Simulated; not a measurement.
# CdTe8Pb7: gaps at several levels of theory

Aim: the gap, band edges and levels at named points of CdTe8Pb7.

Program: an electronic-structure code. Level of theory: DFT PBEsol, scalar-relativistic, plane waves, PAW. These are calculated values, not measurements.

That is the level of the relaxation; later steps name their own.

## (1) The starting structure

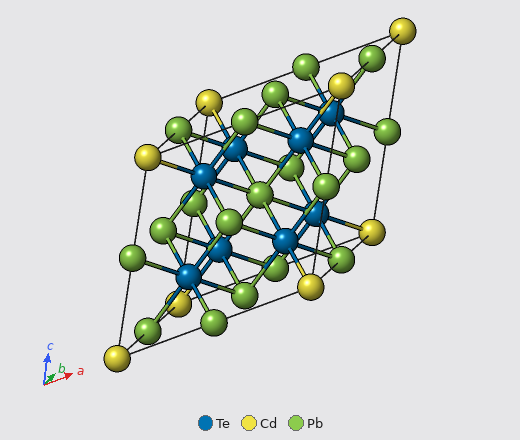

The starting structure, seen slightly off an axis (tellurium blue, cadmium yellow, lead green). Atoms on the faces are drawn again on the opposite ones.

Structure file:

```cif
data_structure
_symmetry_space_group_name_H-M 'P 1'
_symmetry_Int_Tables_number 1
_cell_length_a 9.0805
_cell_length_b 9.0805
_cell_length_c 9.0805
_cell_angle_alpha 60.000
_cell_angle_beta 60.000
_cell_angle_gamma 60.000
_cell_volume 529.44
loop_
_atom_site_label
_atom_site_type_symbol
_atom_site_fract_x
_atom_site_fract_y
_atom_site_fract_z
_atom_site_occupancy
Te1 Te 0.75000 0.75000 0.75000 1
Te2 Te 0.25000 0.75000 0.75000 1
Te3 Te 0.75000 0.25000 0.75000 1
Te4 Te 0.75000 0.75000 0.25000 1
Te5 Te 0.25000 0.25000 0.75000 1
Te6 Te 0.25000 0.75000 0.25000 1
Te7 Te 0.75000 0.25000 0.25000 1
Te8 Te 0.25000 0.25000 0.25000 1
Cd1 Cd 0.00000 0.00000 0.00000 1
Pb1 Pb 0.50000 0.00000 0.00000 1
Pb2 Pb 0.00000 0.50000 0.00000 1
Pb3 Pb 0.00000 0.00000 0.50000 1
Pb4 Pb 0.50000 0.50000 0.00000 1
Pb5 Pb 0.50000 0.00000 0.50000 1
Pb6 Pb 0.00000 0.50000 0.50000 1
Pb7 Pb 0.50000 0.50000 0.50000 1
```

## (2) Probe: one point at the start

input.yaml reads:

```yaml
crystal:
  lattice:
    - [-6.420891, 6.420891, 0.0]
    - [-6.420891, 0.0, 6.420891]
    - [0.0, 6.420891, 6.420891]
  atoms:
    - { symbol: Te, position: [0.75, 0.75, 0.75] }
    - { symbol: Te, position: [0.25, 0.75, 0.75] }
    - { symbol: Te, position: [0.75, 0.25, 0.75] }
    - { symbol: Te, position: [0.75, 0.75, 0.25] }
    - { symbol: Te, position: [0.25, 0.25, 0.75] }
    - { symbol: Te, position: [0.25, 0.75, 0.25] }
    - { symbol: Te, position: [0.75, 0.25, 0.25] }
    - { symbol: Te, position: [0.25, 0.25, 0.25] }
    - { symbol: Cd, position: [0.0, 0.0, 0.0] }
    - { symbol: Pb, position: [0.5, 0.0, 0.0] }
    - { symbol: Pb, position: [0.0, 0.5, 0.0] }
    - { symbol: Pb, position: [0.0, 0.0, 0.5] }
    - { symbol: Pb, position: [0.5, 0.5, 0.0] }
    - { symbol: Pb, position: [0.5, 0.0, 0.5] }
    - { symbol: Pb, position: [0.0, 0.5, 0.5] }
    - { symbol: Pb, position: [0.5, 0.5, 0.5] }
basis:
  ecutwfc: 420
kpoints:
  mp_grid: { grid: [4, 4, 4] }
hamiltonian:
  xc: pbesol
scf:
  occupations: { method: gaussian, width: 0.1 }
output:
  forces: true
  stress: true
  eigenvalues: true
```

On the command line:

```bash
dft run input.yaml --threads 4 --pin off --max-ram 10240MiB --backend cpu --events-out ev --progress --plain --runs-dir out
```

What it wrote (excerpt; [...] marks lines left out):

```text
[...]
SCF converged after 7 iterations
Free energy (F): -145686.150270 eV
[...]
E sigma→0 (E₀):  -145686.149610 eV
Entropy (-TS):   -0.001320 eV (-0.083 meV/atom)
Fermi energy:    8.898984 eV
[...]
--- Forces (eV/Å), atoms counted from 1 ---
  atom   1  Te    -0.00000000     0.00000000     0.00000000
  atom   2  Te    -0.00000000     0.00000000     0.38796770
  atom   3  Te     0.00000000     0.38796770    -0.00000000
  atom   4  Te    -0.38796770     0.00000000     0.00000000
  atom   5  Te     0.38796770    -0.00000000    -0.00000000
  atom   6  Te    -0.00000000    -0.38796770     0.00000000
  atom   7  Te     0.00000000     0.00000000    -0.38796770
  atom   8  Te    -0.00000000     0.00000000    -0.00000000
[...]
--- Stress (GPa, compression-positive) ---
       -0.559862      -0.000000      -0.000000
        0.000000      -0.559862      -0.000000
       -0.000000      -0.000000      -0.559862
  P = ⅓ Tr σ = -0.5599 GPa (-5.599 kbar)
--- Band table (eV; the first three rows and the last of 8) ---
[...]
```

It took 11 s on 4 threads of Arm Neoverse V2, shared host; peak memory 2 GiB.

The probe gives pressure -0.6 GPa, largest force 0.39 eV/Å, gap on this mesh 0.25 eV. By this gap the next run takes a mesh of 6×6×6 and a smearing of 0.01 eV.

## (3) The relaxation

Changes to input.yaml since step 2:

```diff
@@ -25,3 +25,3 @@
 kpoints:
-  mp_grid: { grid: [4, 4, 4] }
+  mp_grid: { grid: [6, 6, 6] }
 hamiltonian:
@@ -29,3 +29,3 @@
 scf:
-  occupations: { method: gaussian, width: 0.1 }
+  occupations: { method: gaussian, width: 0.01 }
 output:
@@ -34 +34,10 @@
   eigenvalues: true
+  write_density: true
+  write_potential: true
+  elf: true
+  volumetric_format: npy
+relax:
+  adjacent_minimum: "off"
+  f_tol: 0.005
+  max_steps: 80
+  cell: { stress_tol: 0.05 }
```

On the command line:

```bash
dft run input.yaml --threads 4 --pin off --max-ram 10240MiB --backend cpu --events-out ev --progress --plain --runs-dir out
```

What it wrote:

```text
Warning: RAYON_NUM_THREADS=4 ignored (pool sized by the plan → 4); use --threads N
Engine: dft, aarch64-unknown-linux-gnu
Pseudopotentials: kind: paw
Pseudopotential: Te, paw, valence charge 16, recommended cutoff 420 eV (normal), Te.paw
Pseudopotential: Cd, paw, valence charge 20, recommended cutoff 420 eV (normal), Cd.paw
Pseudopotential: Pb, paw, valence charge 14, recommended cutoff 420 eV (normal), Pb.paw
Functional definition: PBEsol
  exchange = pbesol_x
  correlation = pbesol_c
Crystal: 16 atoms, lattice volume = 529.439 Å³
Basis set: ecut = 420 eV, 10417 PW (Γ), exchange–correlation on 128×128×128 points (8 copies of the dense FFT grid, shifted against one another)
Bands: 148, of which v1, the nominal top of the filled ones, is band 123 counted from 1 (122 counted from 0)
Symmetry: 48 space group operations
Space group: Fm-3m (ITA 225), of the structure as read, at distance tolerance 8.1e-5 Å
k-points: 16 of 216
Non-local potential: Te, projectors of the file, l = 0: 2, l = 1: 2, l = 2: 2, l = 3: 2
Non-local potential: Cd, projectors of the file, l = 0: 3, l = 1: 2, l = 2: 2, l = 3: 1
Non-local potential: Pb, projectors of the file, l = 0: 2, l = 1: 2, l = 2: 2, l = 3: 2
PAW form: soft (Blöchl's): semilocal exchange-correlation on the pseudo side does not see the compensation charge
PAW frozen core: Te, regenerated for the run's functional, and the local potential with it (the file was generated under x = pbe(κ = 0.804, μ = 0.2195149727645171), c = pbe(β = 0.06672455060314922))
PAW frozen core: Cd, regenerated for the run's functional, and the local potential with it (the file was generated under x = pbe(κ = 0.804, μ = 0.2195149727645171), c = pbe(β = 0.06672455060314922))
PAW frozen core: Pb, regenerated for the run's functional, and the local potential with it (the file was generated under x = pbe(κ = 0.804, μ = 0.2195149727645171), c = pbe(β = 0.06672455060314922))
PAW one-centre angular grid: Te, 590 points (default); XC on 64 Gauss nodes
PAW one-centre angular grid: Cd, 590 points (default); XC on 64 Gauss nodes
PAW one-centre angular grid: Pb, 590 points (default); XC on 64 Gauss nodes
Initial density: superposition of atomic densities (neutral atoms: chi_scale 0, normalization atom), corrected by the library's trained network
Initial wavefunctions: pseudopotential atomic-orbital guess
Functional: x = pbesol(κ = 0.804, μ = 0.12345679012345678), c = pbesol(β = 0.046)
SCF iter   1: F=—  HF=-145686.170218 eV  |F-HF|=—  |Δ(HF+E_count)|=         —  Δρ=2.75e-3  dr2=8.19e-2  ethr=1.77e-3  ⟨swp⟩=6.6  Hψ=9017  notcnv=0  defer=54
preconditioner: auto → Resta (q_TF=auto, 2.401 Å⁻¹)  ε∞=3.2  [insulator: Δε(μ)=0.308 eV  Ē_g=13.620 eV  σ=0.010 eV  W_gap=1.00  n_scr=136 (ndim 8)  ℏωp=20.3 eV  f_vac=0.016  D(μ)=0.00/eV (n_scr^D=0)  ε∞_Penn≈3.2]
SCF iter   2: F=—  HF=-145686.148612 eV  |F-HF|=—  |Δ(HF+E_count)|=   2.16e-2  Δρ=1.12e-3  dr2=1.26e-2  ethr=3.33e-5  ⟨swp⟩=3.5  Hψ=4527  notcnv=0  defer=291
SCF iter   3: F=—  HF=-145686.145898 eV  |F-HF|=—  |Δ(HF+E_count)|=   2.71e-3  Δρ=3.18e-4  dr2=8.67e-4  ethr=5.11e-6  ⟨swp⟩=2.6  Hψ=3415  notcnv=0  defer=291
SCF iter   4: F=—  HF=-145686.145967 eV  |F-HF|=—  |Δ(HF+E_count)|=   6.87e-5  Δρ=1.25e-4  dr2=9.97e-5  ethr=3.52e-7  ⟨swp⟩=2.0  Hψ=2763  notcnv=0  defer=291
SCF iter   5: F=—  HF=-145686.145610 eV  |F-HF|=—  |Δ(HF+E_count)|=   3.57e-4  Δρ=3.80e-5  dr2=1.13e-5  ethr=4.05e-8  ⟨swp⟩=2.0  Hψ=4065  notcnv=0  defer=291
SCF iter   6: F=—  HF=-145686.145612 eV  |F-HF|=—  |Δ(HF+E_count)|=   2.66e-6  Δρ=8.66e-6  dr2=6.01e-7  ethr=4.60e-9  ⟨swp⟩=2.0  Hψ=4029  notcnv=0  defer=291
SCF iter   7: F=-145686.145613 eV  HF=-145686.145613 eV  |F-HF|=4.13e-9  |Δ(HF+E_count)|=   5.37e-7  Δρ=2.95e-6  dr2=6.17e-8  ethr=4.07e-11  ⟨swp⟩=17.8  Hψ=20709  notcnv=0
SCF 1 converged in 7 iterations: F = -145686.145613 eV  dr2 = 6.17e-8
relax step   1: F+E_penalty+E_count = -145686.14561283 eV  Δ(F+E_penalty+E_count) = +0.000e0 eV  max|allowed force component| = 3.897e-1 eV/Å  Δτ_max = 0.0000 Å  P = -0.542 GPa  Ω = 529.439 Å³  (7 SCF iters, dr2 threshold 1.00e-7 eV, accepted)
[... 13 lines left out ...]
relax step   2: F+E_penalty+E_count = -145686.26884400 eV  Δ(F+E_penalty+E_count) = -1.232e-1 eV  max|allowed force component| = 1.183e-1 eV/Å  Δτ_max = 0.1279 Å  P = +0.251 GPa  Ω = 518.901 Å³  energy of the carried Pulay correction = +1.517e-3 eV  (6 SCF iters, dr2 threshold 1.60e-6 eV, accepted)
[... 10 lines left out ...]
relax step   3: F+E_penalty+E_count = -145686.27992354 eV  Δ(F+E_penalty+E_count) = -1.108e-2 eV  max|allowed force component| = 6.193e-3 eV/Å  Δτ_max = 0.0292 Å  P = -0.069 GPa  Ω = 522.441 Å³  energy of the carried Pulay correction = +1.002e-3 eV  (5 SCF iters, dr2 threshold 8.74e-7 eV, accepted)
[... 9 lines left out ...]
relax step   4: F+E_penalty+E_count = -145686.28025102 eV  Δ(F+E_penalty+E_count) = -3.275e-4 eV  max|allowed force component| = 2.551e-3 eV/Å  Δτ_max = 0.0009 Å  P = +0.016 GPa  Ω = 521.465 Å³  energy of the carried Pulay correction = +1.143e-3 eV  (5 SCF iters, dr2 threshold 1.20e-8 eV, accepted)
[... 9 lines left out ...]
relax step   5: F+E_penalty+E_count = -145686.27913359 eV  Δ(F+E_penalty+E_count) = +1.117e-3 eV  max|allowed force component| = 2.542e-3 eV/Å  Δτ_max = 0.0000 Å  P = +0.016 GPa  Ω = 521.465 Å³  stress off target by 1.57e-2 GPa  SCF on the basis re-selected at this cell (its energy is not comparable with the rows above)  (5 SCF iters)
basis re-selected at this cell: Δ(F+E_penalty+E_count) = +1.117e-3 eV, ΔP = -0.000 GPa vs the last step (what re-selecting the basis moved, of the pressure what is left beyond the Pulay correction that the steps carried, after the strain that the cell walked since its last selection, with what the two solves' SCF thresholds leave and, on support functions, any second-order correction that the steps lacked; it is no measure of the basis error at this ecutwfc). This SCF's stress stands 1.57e-2 GPa from its target on what of the cell is left free (relax.cell.stress_tol is 5.00e-2 GPa) and its largest allowed force component is 2.54e-3 eV/Å (relax.f_tol is 5.00e-3 eV/Å): within both
SCF converged after 5 iterations
Free energy (F): -145686.279134 eV
Harris-Foulkes:  -145686.279134 eV  (|F-HF|=2.91e-11)
Internal energy: -145686.279134 eV  (E = F + TS)
E sigma→0 (E₀):  -145686.279134 eV
Fermi energy:    9.183086 eV
--- Per-component energies (eV) ---
  E_band       = -2914.180046
  E_kinetic    = 3968.848211
  E_local      = -21647.691356  (includes V_loc(G=0)·N_el)
  E_nonlocal   = 39.404195
  E_hartree    = 11314.071471
  E_xc         = -2698.839631
  E_vxc        = -1987.096541  (∫ρ·V_xc dr)
  E_paw        = -112473.314725  (= ΣΔE_a)
  E_vpaw       = -5915.786194  (= ΣTr[D̂ρ^β])
  E_aug_tail   = -0.001121  (compensation charges beyond the density's cutoff)
  E_ewald      = -24192.531474
  E_core_change = 3.775297  (= ΣΔE_core)
  E_smearing   = -0.000000  (= −TS)
  E_closure    = -0.000000  (closes the sum)
  Σ components = -145686.279134   (vs F -145686.279134, Δ=0.00e0)
--- Forces (eV/Å), atoms counted from 1 ---
  atom   1  Te     0.00000000     0.00000000     0.00000000
  atom   2  Te     0.00000000    -0.00000000     0.00254221
  atom   3  Te     0.00000000     0.00254221     0.00000000
  atom   4  Te    -0.00254221     0.00000000    -0.00000000
  atom   5  Te     0.00254221    -0.00000000     0.00000000
  atom   6  Te     0.00000000    -0.00254221    -0.00000000
  atom   7  Te    -0.00000000     0.00000000    -0.00254221
  atom   8  Te     0.00000000    -0.00000000     0.00000000
  atom   9  Cd     0.00000000     0.00000000     0.00000000
  atom  10  Pb    -0.00000000    -0.00000000     0.00000000
  atom  11  Pb    -0.00000000    -0.00000000    -0.00000000
  atom  12  Pb    -0.00000000    -0.00000000     0.00000000
  atom  13  Pb    -0.00000000    -0.00000000    -0.00000000
  atom  14  Pb    -0.00000000     0.00000000     0.00000000
  atom  15  Pb    -0.00000000    -0.00000000     0.00000000
  atom  16  Pb    -0.00000000    -0.00000000     0.00000000
  max |Σ_I F_I| component: 3.18e-18 eV/Å
--- Stress (GPa, compression-positive) ---
        0.015666       0.000000      -0.000000
        0.000000       0.015666      -0.000000
       -0.000000       0.000000       0.015666
  P = ⅓ Tr σ = 0.0157 GPa (0.157 kbar)
--- Band table (eV; the first three rows and the last of 16) ---
  k-point 0: bands = ["-93.3721", "-54.4665", "-54.4665", "-54.4665", "-27.2538", "-27.2538", "-27.2535", "-27.2534", "-27.2534", "-27.2534", "-27.2531", "-27.2529", "-27.2529", "-27.2529", "-27.2529", "-27.2529", "-27.2480", "-27.2480", "-27.2480", "-27.2474", "-27.2474", "-27.2474", "-27.2472", "-27.2472", "-27.2472", "-27.2467", "-27.2467", "-27.2467", "-27.2467", "-27.2466", "-27.2466", "-27.2466", "-27.2465", "-27.2465", "-27.2430", "-27.2430", "-27.2427", "-27.2427", "-27.2359", "-27.2359", "-27.2359", "-27.2359", "-27.2359", "-27.2359", "-7.8930", "-7.8930", "-7.8624", "-7.8624", "-7.8624", "-7.7884", "-7.7515", "-7.7515", "-7.7288", "-7.7288", "-7.7288", "-7.7268", "-7.7268", "-7.7268", "-7.7051", "-7.7051", "-7.7043", "-7.7043", "-7.7043", "-7.6968", "-7.6954", "-7.6890", "-7.6890", "-7.6890", "-7.6835", "-7.6835", "-7.6835", "-7.6820", "-7.6820", "-7.6777", "-7.6777", "-7.6777", "-7.6671", "-7.6671", "-7.6671", "-3.2159", "-1.8107", "-1.7507", "-1.7507", "-1.7507", "-1.6176", "-1.6176", "-1.4029", "0.1886", "0.1886", "0.1886", "0.6271", "0.6271", "0.6870", "0.6870", "0.6870", "0.8328", "1.6886", "1.6886", "2.9287", "4.3113", "4.3113", "4.3113", "5.4696", "6.0189", "6.0189", "6.0189", "6.1969", "6.1969", "6.1969", "7.6291", "7.6291", "7.6291", "8.0290", "8.0290", "8.0290", "8.0445", "8.0445", "8.0445", "8.2685", "8.2685", "9.0363", "9.0363", "9.0363", "9.6112", "9.7221", "9.7221", "9.7221", "10.1610", "10.1610", "10.1833", "10.1833", "10.1833", "10.7758", "10.7758", "10.7758", "11.2005", "12.1765", "12.1765", "12.1765", "13.3093", "13.3093", "13.3093", "14.5771", "14.5771", "14.5771", "14.7985", "14.7985", "14.7985"]
[... 3 lines left out ...]
--- Relaxed structure (4 steps of the walk, 4 accepted, 1 SCFs on fresh bases) ---
  F+E_penalty+E_count = -145686.27913359 eV   max|allowed force component| = 2.542e-3 eV/Å   (the final SCF, on the basis selected at the relaxed cell)
  cell:  # Å, volume = 521.4655 Å³
    - [-6.388494435144066, 6.388494435144066, 2.3566095652142103e-34]
    - [-6.388494435144066, 5.60490923618515e-34, 6.388494435144066]
    - [-1.0509204817847155e-33, 6.388494435144066, 6.388494435144066]
  atoms:
    - { symbol: Te, position: [0.7499999999999999, 0.7499999999999999, 0.7499999999999999] }
    - { symbol: Te, position: [0.24224712930867576, 0.7577528706913242, 0.7577528706913242] }
    - { symbol: Te, position: [0.7577528706913244, 0.24224712930867576, 0.7577528706913242] }
    - { symbol: Te, position: [0.7577528706913244, 0.7577528706913242, 0.24224712930867576] }
    - { symbol: Te, position: [0.24224712930867565, 0.24224712930867565, 0.7577528706913244] }
    - { symbol: Te, position: [0.24224712930867565, 0.7577528706913244, 0.24224712930867565] }
    - { symbol: Te, position: [0.7577528706913244, 0.24224712930867567, 0.24224712930867567] }
    - { symbol: Te, position: [0.25, 0.25, 0.25] }
    - { symbol: Cd, position: [2.237334162101935e-19, 1.4985917500871327e-19, -1.5302521391734807e-19] }
    - { symbol: Pb, position: [0.5, -1.583019454317395e-21, -1.583019454317395e-21] }
    - { symbol: Pb, position: [0.0, 0.5, 0.0] }
    - { symbol: Pb, position: [0.0, 0.0, 0.5] }
    - { symbol: Pb, position: [0.5, 0.5, 0.0] }
    - { symbol: Pb, position: [0.5, 0.0, 0.5] }
    - { symbol: Pb, position: [0.0, 0.5, 0.5] }
    - { symbol: Pb, position: [0.5, 0.5, 0.5] }
```

Wall time 2.4 min (4 threads of Arm Neoverse V2, shared host); peak memory 2.4 GiB.

Relaxation path:

```csv
step,energy from step 1 (eV/cell),largest force component (eV/Å),pressure (GPa),volume (Å³)
1,0.0000,0.3897,-0.54,529.44
2,-0.1232,0.1183,0.25,518.90
3,-0.1343,0.0062,-0.07,522.44
4,-0.1346,0.0026,0.02,521.47
5,-0.1335,0.0025,0.02,521.47
```

Step 1 is the start. Step 5 repeats the geometry before it on a plane-wave basis chosen anew for that cell, so its energy need not be comparable with the rows above.

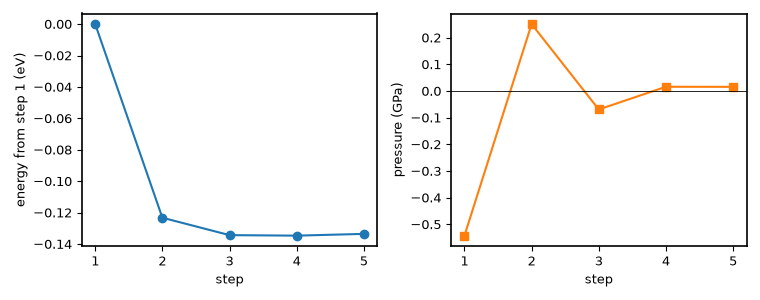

Energy and pressure along the relaxation.

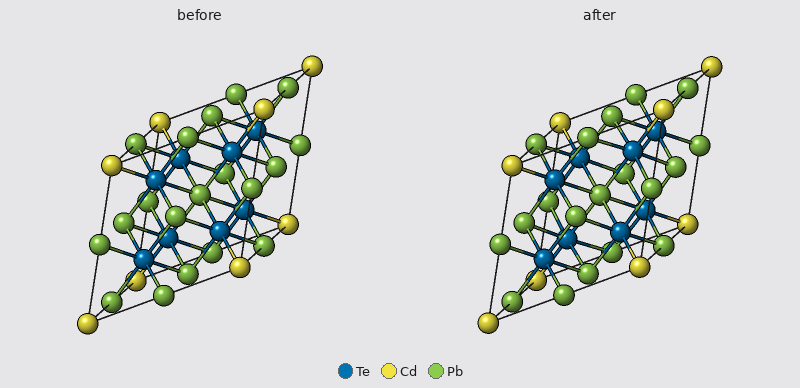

Before and after, at one scale.

|  | before | after | change |
| --- | --- | --- | --- |
| a (Å) | 9.081 | 9.035 | -0.5 % |
| b (Å) | 9.081 | 9.035 | -0.5 % |
| c (Å) | 9.081 | 9.035 | -0.5 % |
| volume (Å³/atom) | 33.09 | 32.59 | -1.5 % |
| shortest distance (Å) | 3.210 | 3.095 | -3.6 % |
| space group (0.01 Å) | Fm-3m | Fm-3m | same |

Forces and stress were held to the start's 48 operations: a distortion of lower symmetry was not tested.

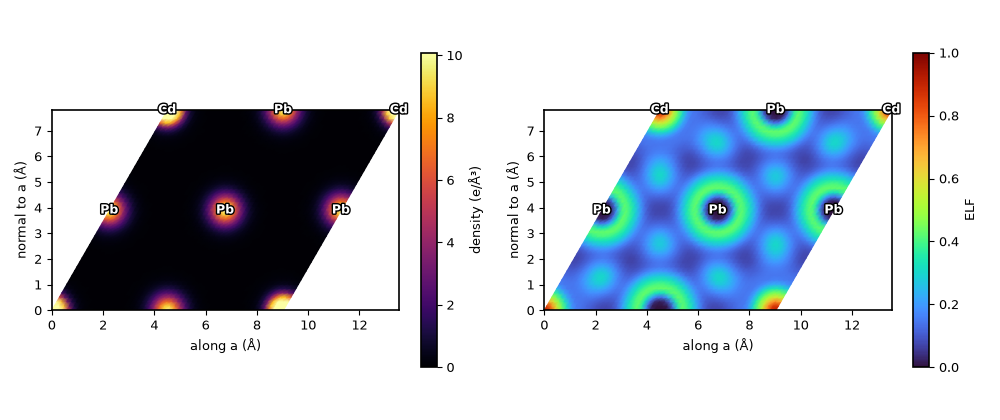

Density (left) and ELF (right) in a lattice plane of the grid's cell (edges 9.03 and 9.03 Å, at 0.000 of the third edge), which holds Cd and Pb. Only atoms in the plane are labelled; the density scale stops at 10.08 e/Å³. Both are smooth fields of the valence electrons: close to the nuclei they are not physical.

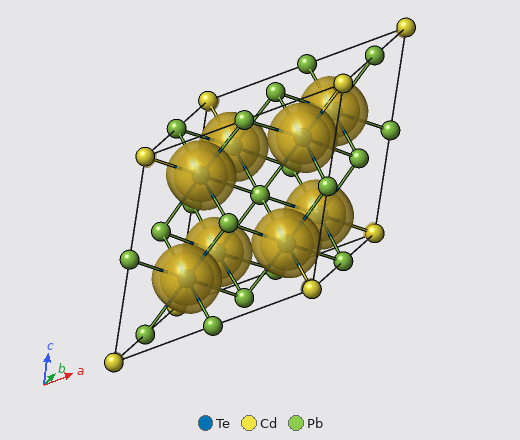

Surface of ELF = 0.60, drawn in one cell.

Maxima of ELF outside the ion cores: 0.66 beside Te, off the lines to its neighbours, 1.3 Å from Te; 0.66 on the Te–Cd line, 1.3 Å from Te; 0.65 on the Te–Pb line, 1.3 Å from Te.

(Part 1 of 2 ends here.)
